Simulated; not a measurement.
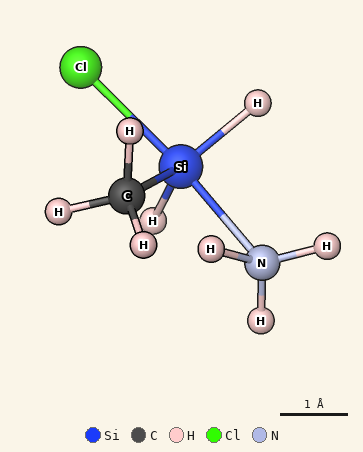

CH8ClNSi (started from a transition state, displaced along its imaginary mode), before the relaxation. The picture is a ball-and-stick view, seen from a free direction.

These are results of RKS PBE0-D4/def2-TZVP, not measurements.

Input file:
```yaml
crystal:
  periodic: [false, false, false]
  atoms:
    - {symbol: Si, position_ang: [-0.881567, 0.164011, -0.312485]}
    - {symbol: C, position_ang: [0.436737, -1.125216, 0.585746]}
    - {symbol: H, position_ang: [-0.930621, 0.215166, -1.808120]}
    - {symbol: H, position_ang: [-1.581058, 1.184442, 0.533546]}
    - {symbol: Cl, position_ang: [-2.383682, -1.330334, -0.110446]}
    - {symbol: H, position_ang: [0.921478, 0.313785, 0.127311]}
    - {symbol: N, position_ang: [0.739749, 1.289122, -0.327514]}
    - {symbol: H, position_ang: [-0.078847, -1.322971, 1.522991]}
    - {symbol: H, position_ang: [1.520124, -1.061780, 0.859956]}
    - {symbol: H, position_ang: [0.365082, -1.982141, -0.078066]}
    - {symbol: H, position_ang: [1.142390, 1.520431, -1.236408]}
    - {symbol: H, position_ang: [0.730116, 2.135484, 0.243489]}
basis:
  gaussian: {orbitals: def2-TZVP}
hamiltonian: {xc: pbe0, dispersion: d4}
relax: {f_tol: 0.005, max_steps: 200}
```

Command:
```bash
dft run in.yaml --threads 4 --pin off --events-out ev --progress --plain --max-ram 9574MiB
```

### What does the optimiser find from here?

Over 36 accepted moves (45 points after the start) the energy falls by 1.662 eV. Largest force component: 1.7 eV/Å at the start, 0.0039 eV/Å at the end. The line search rejected the trial steps at points 9, 16, 20, 22, 23, 26, 27, 37 and more of the run, counted from 0. The forces were under the threshold at step 12 (counted from 0), but the run went on from there. The largest move after the best rigid fit is that of H6, 1.64 Å. Largest moves by element: H 1.64 Å, Si 0.48 Å, Cl 0.46 Å, C 0.39 Å, N 0.37 Å. Among the contacts that change: C2–H6 1.586 → 3.462 Å, Si1–H6 1.862 → 3.318 Å, Si1–N7 1.974 → 2.750 Å, Si1–C2 2.051 → 1.864 Å. Bonds break, among them: Si1–N7 (1.97 → 2.75 Å). Bond angles that change, for instance: Si1–C2–H9 133.9° → 112.6°, C2–Si1–Cl5 88.3° → 103.7°, H6–N7–H12 120.6° → 107.2°.

Step by step:

```json
{"step": "0", "E − E(0), eV": "0.0000", "largest force component, eV/Å": "1.7358", "note": ""}
{"step": "1", "E − E(0), eV": "-0.5544", "largest force component, eV/Å": "2.4037", "note": ""}
{"step": "2", "E − E(0), eV": "-1.0432", "largest force component, eV/Å": "1.4774", "note": ""}
{"step": "3", "E − E(0), eV": "-1.2861", "largest force component, eV/Å": "0.7358", "note": ""}
{"step": "4", "E − E(0), eV": "-1.4567", "largest force component, eV/Å": "0.4462", "note": ""}
{"step": "5", "E − E(0), eV": "-1.5424", "largest force component, eV/Å": "0.4827", "note": ""}
{"step": "6", "E − E(0), eV": "-1.5872", "largest force component, eV/Å": "0.5348", "note": ""}
{"step": "7", "E − E(0), eV": "-1.6165", "largest force component, eV/Å": "0.5857", "note": ""}
{"step": "8", "E − E(0), eV": "-1.6450", "largest force component, eV/Å": "0.1578", "note": ""}
{"step": "9", "E − E(0), eV": "-1.6377", "largest force component, eV/Å": "0.2709", "note": "rejected"}
{"step": "10", "E − E(0), eV": "-1.6486", "largest force component, eV/Å": "0.0456", "note": ""}
{"step": "12", "E − E(0), eV": "-1.6489", "largest force component, eV/Å": "0.0045", "note": ""}
{"step": "14", "E − E(0), eV": "-1.6489", "largest force component, eV/Å": "0.0029", "note": ""}
{"step": "16", "E − E(0), eV": "-1.6489", "largest force component, eV/Å": "0.0627", "note": "rejected"}
{"step": "17", "E − E(0), eV": "-1.6489", "largest force component, eV/Å": "0.0170", "note": ""}
{"step": "19", "E − E(0), eV": "-1.6491", "largest force component, eV/Å": "0.0481", "note": ""}
{"step": "21", "E − E(0), eV": "-1.6493", "largest force component, eV/Å": "0.0412", "note": ""}
{"step": "23", "E − E(0), eV": "-1.6352", "largest force component, eV/Å": "0.4065", "note": "rejected"}
{"step": "25", "E − E(0), eV": "-1.6500", "largest force component, eV/Å": "0.0383", "note": ""}
{"step": "27", "E − E(0), eV": "-1.6481", "largest force component, eV/Å": "0.1809", "note": "rejected"}
{"step": "28", "E − E(0), eV": "-1.6503", "largest force component, eV/Å": "0.0068", "note": ""}
{"step": "30", "E − E(0), eV": "-1.6514", "largest force component, eV/Å": "0.0997", "note": ""}
{"step": "32", "E − E(0), eV": "-1.6532", "largest force component, eV/Å": "0.0876", "note": ""}
{"step": "34", "E − E(0), eV": "-1.6552", "largest force component, eV/Å": "0.2208", "note": ""}
{"step": "36", "E − E(0), eV": "-1.6596", "largest force component, eV/Å": "0.0139", "note": ""}
{"step": "38", "E − E(0), eV": "-1.6606", "largest force component, eV/Å": "0.0069", "note": ""}
{"step": "39", "E − E(0), eV": "-1.6599", "largest force component, eV/Å": "0.1878", "note": "rejected"}
{"step": "41", "E − E(0), eV": "-1.6612", "largest force component, eV/Å": "0.0794", "note": ""}
{"step": "43", "E − E(0), eV": "-1.6619", "largest force component, eV/Å": "0.0095", "note": ""}
{"step": "45", "E − E(0), eV": "-1.6620", "largest force component, eV/Å": "0.0039", "note": ""}
```

The structure at the end:

```xyz
12

Si   -1.0731   -0.2484   -0.1460
C     0.2116   -1.4332    0.5025
H    -0.9247    0.1400   -1.5653
H    -1.4120    0.8795    0.7485
Cl   -2.8394   -1.3846   -0.1545
H     1.4263    1.8072    0.5867
N     0.9861    1.5676   -0.2940
H    -0.0813   -1.7752    1.4979
H     1.2029   -0.9853    0.5589
H     0.2540   -2.3105   -0.1471
H     1.7227    1.3399   -0.9514
H     0.5267    2.4032   -0.6364
```

After the run, drawn alike:

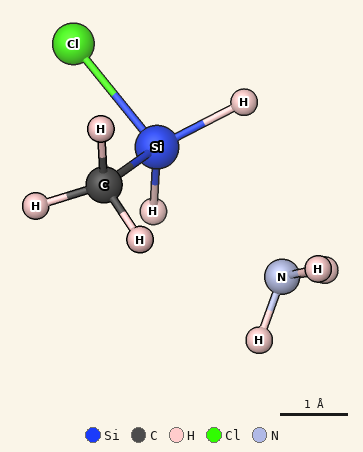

Time and hardware: the PBE0-D4/def2-TZVP run behind this (12 atoms in its input) needed 1.7 min of wall time on 4 threads of Arm Neoverse V2. The host was shared, so the time is rough. The program was a development build.
